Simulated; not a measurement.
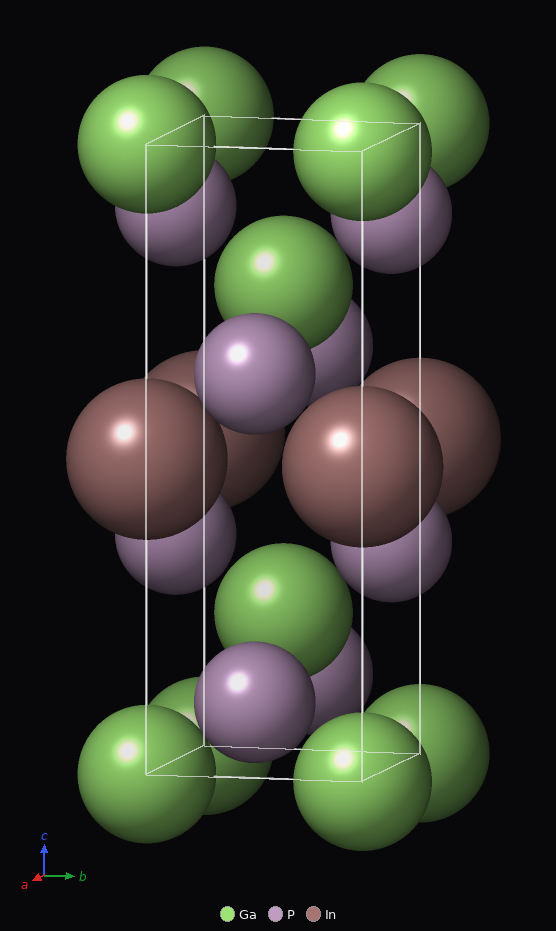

A space-filling rendering, viewed slightly off an axis. The parallelepiped is the conventional unit cell.

InGa3P4, space group P-4m2 (No. 115), a = 3.93 Å, b = 3.93 Å, c = 11.18 Å, α = 90.00°, β = 90.00°, γ = 90.00°.

Method used: difference of finished runs, DFT, HSE06, plane waves, PAW. It ran with a basis cut at 420 eV.

> What is the electronic character?

A semiconductor at this level, with a gap of 2.20 eV.

The initial geometry was a structure type filled with these elements by a generator (whether the compound takes this form wasn't checked). Earlier steps of the study, as a rule a relaxation of our own, may have changed the cell and positions, so they can lie some per cent off the listed ones. It was run through an electronic-structure code as a DFT input.
